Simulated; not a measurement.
**Single-point calculation of C$_{2}$HF$_{3}$O$_{2}$**

The run: single-point calculation of C$_{2}$HF$_{3}$O$_{2}$, SMILES O=C(O)C(F)(F)F. Method and program: B97M-V/6-31G*, RKS.

The geometry comes from this level: PBE0-D4/def2-TZVP.

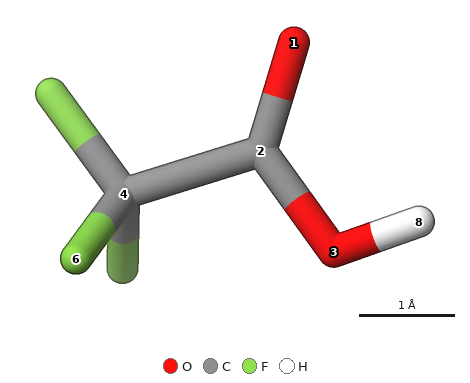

*The structure (stick view, seen at a tilt; atoms are numbered from 1 in the order of the input).*

Bond lengths as drawn: C–C 1.55 Å, C–F 1.32 to 1.33 Å, C–O 1.19 to 1.33 Å and H–O 0.97 Å.

## Key numbers

```tsv
quantity	value
outcome	converged
total energy	−526.639721 hartree
basis functions	100
SCF solution under orbital rotations	stable
hardware	1 thread of Arm Neoverse V2, 24 GiB of memory available, shared host
wall time	12 s
peak memory	0.19 GiB
```

## Input file
```yaml
crystal:
  periodic: [false, false, false]
  atoms:
    - {symbol: O, position_ang: [1.701390, -0.309410, 0.229740]}
    - {symbol: C, position_ang: [0.511460, -0.349980, 0.214300]}
    - {symbol: O, position_ang: [-0.253260, -1.304740, 0.729890]}
    - {symbol: C, position_ang: [-0.371350, 0.741370, -0.431300]}
    - {symbol: F, position_ang: [0.382180, 1.695120, -0.946090]}
    - {symbol: F, position_ang: [-1.180850, 1.279960, 0.479630]}
    - {symbol: F, position_ang: [-1.119800, 0.216820, -1.400730]}
    - {symbol: H, position_ang: [0.330230, -1.969150, 1.124540]}
basis:
  gaussian:
    orbitals: 6-31G_st_-spherical.json
    fitting: {mean_field: cc-pVQZ-jkfit.json}
total_charge: 0
hamiltonian:
  xc: {name: B97M-V}
```

Launch command:
```bash
dft run run.yaml --threads 1 --pin off --max-ram 3480MiB --events-out events.jsonl --progress --plain --runs-dir runs
```

## Log
```
Functional definition: B97M-V
  name "B97M-V"
  parameter cx00 = 1.000
  parameter cx01 = 1.308
  parameter cx02 = 1.901
  parameter cx10 = 0.416
  parameter cx11 = 3.070
  parameter css00 = 1.000
  parameter css02 = -1.855
  parameter css10 = -5.668
  parameter css32 = -20.497
  parameter css42 = -20.364
  parameter cos00 = 1.000
  parameter cos01 = 1.573
  parameter cos03 = -6.298
  parameter cos10 = 2.535
  parameter cos32 = -6.427
  parameter b = 6.0
  parameter c = 0.01
  gx(w, u) = cx00 + cx01*u + cx02*u^2 + (cx10 + cx11*u)*w
  gss(w, u) = css00 + css02*u^2 + css10*w + (css32*w^3 + css42*w^4)*u^2
  gos(w, u) = cos00 + cos01*u + cos03*u^3 + cos10*w + cos32*w^3*u^2
  exchange = spin_sum(e_x_unif_s*gx(b97_w, b97_u_x))
  correlation = spin_sum(e_c_pw_mod_same_spin*gss(b97_w, b97_u_same))
      + integral(e_c_pw_mod_opposite_spin*gos(b97_w_opposite, b97_u_opposite)) + vv10(b, c)
793 factors; integrals over basis functions are off by at most 2.3e-2 eV
mean field evaluation 1: about -14324.8127 eV, gradient 6.0e1 eV
mean field evaluation 2: about -14311.1360 eV, gradient 1.1e2 eV
mean field evaluation 4: about -14330.5070 eV, gradient 7.1e0 eV
mean field evaluation 8: about -14330.5968 eV, gradient 1.4e-1 eV
mean field evaluation 16: about -14330.5968 eV, gradient 2.2e-5 eV
mean field -14330.59684079 eV, -526.6397202715 hartree, gradient 2.2e-5 eV, S^2 0.000000; 0 other end points of the search recorded, 0 dependent functions left out
reference -14330.59686222 eV, -526.6397210592 hartree; 28, 28 occupied and 72, 72 virtual orbitals, 793 factors
Total energy: -14330.59686222 eV, -526.6397210592 hartree
```
